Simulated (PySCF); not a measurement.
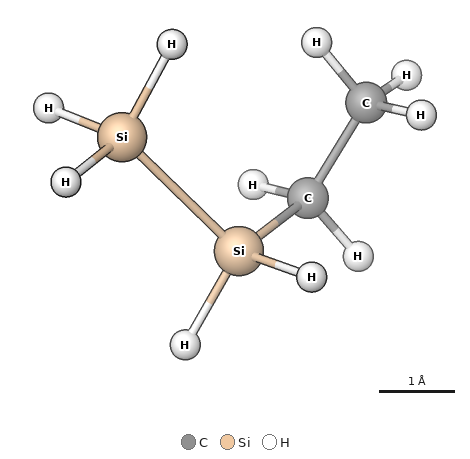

The structure (ball-and-stick view, seen at an oblique angle). Bond lengths as drawn: C–C 1.53 Å, C–H 1.09 to 1.10 Å, C–Si 1.88 Å, H–Si 1.49 Å and Si–Si 2.34 Å.

# Run report: C$_{2}$H$_{10}$Si$_{2}$, energy and gradient calculation

C$_{2}$H$_{10}$Si$_{2}$, computed with HF/STO-3G, RHF (PySCF 2.14.0).

The geometry comes from this level: PBE0-D4/def2-TZVP.

The input (run.py)
```python
import pyscf.grad
from pyscf import gto, scf

mol = gto.Mole()
mol.atom = 'mol.xyz'
mol.basis = 'sto-3g'
mol.verbose = 4
mol.max_memory = 1860
mol.spin = 0
mol.build()

myscf = scf.RHF(mol)
myscf.conv_tol = 1e-10
myscf.kernel()
if not myscf.converged:
    myscf = myscf.newton().run(myscf.mo_coeff, myscf.mo_occ)

energy = myscf.e_tot
print(f'total energy: {energy:.8f} hartree')
grad = myscf.Gradients().kernel()
dip = myscf.dip_moment()
pop, q = myscf.mulliken_pop()
```

File mol.xyz
```
14

C      0.198000     1.689600     0.788600
C      1.182700     0.635900     0.292000
Si     0.467200    -1.105500     0.242200
Si    -1.395700    -1.240600    -1.171100
H     -0.162600     1.456700     1.793900
H     -0.678200     1.758600     0.138600
H      0.657000     2.680800     0.825600
H      1.538700     0.886500    -0.712900
H      2.071900     0.611900     0.931100
H      0.053100    -1.521600     1.613900
H      1.496600    -2.074100    -0.232900
H     -1.031800    -0.814100    -2.551400
H     -2.497100    -0.358400    -0.695000
H     -1.912700    -2.634900    -1.233400
```

Run on 1 thread of Intel Xeon @ 2.50GHz (Skylake/Cascade Lake), 189 GiB of memory available, shared host.

Command:
```bash
OMP_NUM_THREADS=1 python run.py
```

Output
```
PySCF version 2.14.0

[INPUT] num. atoms = 14
[INPUT] num. electrons = 50
[INPUT] charge = 0
[INPUT] spin (= nelec alpha-beta = 2S) = 0
[INPUT] symmetry False subgroup None
[INPUT] Mole.unit = angstrom
[INPUT] Symbol           X                Y                Z      unit          X                Y                Z       unit  Magmom
[INPUT]  1 C      0.198000000000   1.689600000000   0.788600000000 AA    0.374165772664   3.192881260065   1.490238021832 Bohr   0.0
[INPUT]  2 C      1.182700000000   0.635900000000   0.292000000000 AA    2.234979087523   1.201676842611   0.551800028373 Bohr   0.0
[INPUT]  3 Si     0.467200000000  -1.105500000000   0.242200000000 AA    0.882880045397  -2.089092230707   0.457691667370 Bohr   0.0
[INPUT]  4 Si    -1.395700000000  -1.240600000000  -1.171100000000 AA   -2.637490752055  -2.344394230135  -2.213058264478 Bohr   0.0
[INPUT]  5 H     -0.162600000000   1.456700000000   1.793900000000 AA   -0.307269467854   2.752764045654   3.389979694857 Bohr   0.0
[INPUT]  6 H     -0.678200000000   1.758600000000   0.138600000000 AA   -1.281612257680   3.323272362660   0.261916040865 Bohr   0.0
[INPUT]  7 H      0.657000000000   2.680800000000   0.825600000000 AA    1.241550063839   5.065977794734   1.560157888441 Bohr   0.0
[INPUT]  8 H      1.538700000000   0.886500000000  -0.712900000000 AA    2.907721587868   1.675242209427  -1.347185754202 Bohr   0.0
[INPUT]  9 H      2.071900000000   0.611900000000   0.931100000000 AA    3.915323557486   1.156323415621   1.759523994583 Bohr   0.0
[INPUT] 10 H      0.053100000000  -1.521600000000   1.613900000000 AA    0.100344457214  -2.875407271138   3.049828992436 Bohr   0.0
[INPUT] 11 H      1.496600000000  -2.074100000000  -0.232900000000 AA    2.828164118024  -3.919480954960  -0.440117214411 Bohr   0.0
[INPUT] 12 H     -1.031800000000  -0.814100000000  -2.551400000000 AA   -1.949819415326  -1.538426038008  -4.821447234215 Bohr   0.0
[INPUT] 13 H     -2.497100000000  -0.358400000000  -0.695000000000 AA   -4.718835105651  -0.677277843044  -1.313359656573 Bohr   0.0
[INPUT] 14 H     -1.912700000000  -2.634900000000  -1.233400000000 AA   -3.614479158456  -4.979239365616  -2.330788202039 Bohr   0.0

nuclear repulsion = 216.22708659618
number of shells = 26
number of NR pGTOs = 114
number of NR cGTOs = 38
basis = sto-3g
ecp = {}

******** <class 'pyscf.scf.hf.RHF'> ********
method = RHF
initial guess = minao
damping factor = 0
level_shift factor = 0
DIIS = <class 'pyscf.scf.diis.CDIIS'>
diis_start_cycle = 1
diis_space = 8
diis_damp = 0
SCF conv_tol = 1e-10
SCF conv_tol_grad = None
SCF max_cycles = 50
direct_scf = True
direct_scf_tol = 1e-13
Set gradient conv threshold to 1e-05
Initial guess from minao.
init E= -651.417989005395
  HOMO = -0.26276485393454  LUMO = 0.265623680180386  gap/eV = 14.37818
cycle= 1 E= -651.846907187315  delta_E= -0.429  |g|= 0.181  |ddm|= 3.91
  HOMO = -0.305748981485357  LUMO = 0.404454299736629  gap/eV = 19.32562
cycle= 2 E= -651.862474336084  delta_E= -0.0156  |g|= 0.0438  |ddm|= 0.353
  HOMO = -0.310633434155449  LUMO = 0.406141444308397  gap/eV = 19.50444
cycle= 3 E= -651.863486189916  delta_E= -0.00101  |g|= 0.00676  |ddm|= 0.109
  HOMO = -0.310541976923708  LUMO = 0.40633392783183  gap/eV = 19.50719
cycle= 4 E= -651.863501608607  delta_E= -1.54e-05  |g|= 0.000912  |ddm|= 0.0103
  HOMO = -0.310622142184207  LUMO = 0.406258649813843  gap/eV = 19.50732
cycle= 5 E= -651.863502171681  delta_E= -5.63e-07  |g|= 0.000185  |ddm|= 0.00231
  HOMO = -0.310661778643229  LUMO = 0.406227094893328  gap/eV = 19.50754
cycle= 6 E= -651.863502196906  delta_E= -2.52e-08  |g|= 3.79e-05  |ddm|= 0.000514
  HOMO = -0.31066502661896  LUMO = 0.406221428341121  gap/eV = 19.50747
cycle= 7 E= -651.86350219789  delta_E= -9.84e-10  |g|= 4.66e-06  |ddm|= 0.000107
  HOMO = -0.310664932949863  LUMO = 0.406220564851585  gap/eV = 19.50745
cycle= 8 E= -651.863502197901  delta_E= -1.15e-11  |g|= 6.51e-07  |ddm|= 1.27e-05
  HOMO = -0.310664983140173  LUMO = 0.406220553559021  gap/eV = 19.50745
Extra cycle  E= -651.8635021979  delta_E= 6.82e-13  |g|= 1.7e-07  |ddm|= 1.2e-06
converged SCF energy = -651.8635021979
total energy: -651.86350220 hartree

******** <class 'pyscf.grad.rhf.Gradients'> for <class 'pyscf.scf.hf.RHF'> ********
unit = Eh/Bohr
--------------- RHF gradients ---------------
         x                y                z
0 C     0.0107212615    -0.0144320588    -0.0061159254
1 C    -0.0173830205     0.0199264759     0.0073419636
2 Si     0.0178226418     0.0326975604     0.0012423785
3 Si     0.0001597984    -0.0014062188     0.0015520499
4 H    -0.0027529926    -0.0008012168     0.0048792613
5 H    -0.0051688207     0.0005807316    -0.0026109714
6 H     0.0018858428     0.0048384205     0.0003369491
7 H     0.0036781007    -0.0020168832    -0.0082563973
8 H     0.0074702766    -0.0044549457     0.0035760963
9 H    -0.0116519803    -0.0103996957     0.0306311453
10 H     0.0213176215    -0.0237436655    -0.0121047048
11 H     0.0094815061     0.0102089890    -0.0309727003
12 H    -0.0244016392     0.0205369570     0.0113694216
13 H    -0.0111785962    -0.0315344497    -0.0008685665
----------------------------------------------
Dipole moment(X, Y, Z, Debye):  0.27227,  0.09920,  0.09373
 ** Mulliken pop  **
pop of  0 C 1s            1.99203
pop of  0 C 2s            1.18359
pop of  0 C 2px           0.99564
pop of  0 C 2py           0.99584
pop of  0 C 2pz           1.00807
pop of  1 C 1s            1.99218
pop of  1 C 2s            1.22473
pop of  1 C 2px           0.99876
pop of  1 C 2py           1.06415
pop of  1 C 2pz           0.99376
pop of  2 Si 1s           1.99963
pop of  2 Si 2s           1.98759
pop of  2 Si 3s           1.24500
pop of  2 Si 2px          1.96509
pop of  2 Si 2py          1.96397
pop of  2 Si 2pz          1.96479
pop of  2 Si 3px          0.80676
pop of  2 Si 3py          0.72742
pop of  2 Si 3pz          0.79587
pop of  3 Si 1s           1.99963
pop of  3 Si 2s           1.98772
pop of  3 Si 3s           1.25699
pop of  3 Si 2px          1.96575
pop of  3 Si 2py          1.96460
pop of  3 Si 2pz          1.96532
pop of  3 Si 3px          0.82754
pop of  3 Si 3py          0.77038
pop of  3 Si 3pz          0.80255
pop of  4 H 1s            0.94711
pop of  5 H 1s            0.94956
pop of  6 H 1s            0.94430
pop of  7 H 1s            0.95563
pop of  8 H 1s            0.95346
pop of  9 H 1s            1.16441
pop of  10 H 1s           1.16256
pop of  11 H 1s           1.16032
pop of  12 H 1s           1.15945
pop of  13 H 1s           1.15787
 ** Mulliken atomic charges  **
charge of    0C =     -0.17516
charge of    1C =     -0.27357
charge of    2Si =      0.54388
charge of    3Si =      0.45952
charge of    4H =      0.05289
charge of    5H =      0.05044
charge of    6H =      0.05570
charge of    7H =      0.04437
charge of    8H =      0.04654
charge of    9H =     -0.16441
charge of   10H =     -0.16256
charge of   11H =     -0.16032
charge of   12H =     -0.15945
charge of   13H =     -0.15787
```

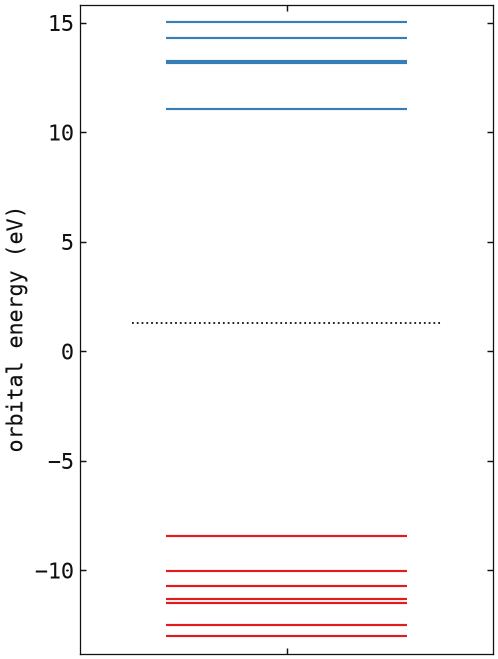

Orbital energies near the frontier; the dotted line parts filled from empty levels, and levels within 0.02 eV of each other stand side by side. Highest filled −8.45 eV, lowest empty 11.05 eV, 19.50 eV apart.

Key numbers

```tsv
quantity	value
outcome	converged
total energy	−651.863502 hartree
basis functions	38
largest force	1.916 eV/Å
HOMO	−8.45 eV
LUMO	11.05 eV
dipole moment	0.30 D
wall time	7.2 s
peak memory	0.12 GiB
```
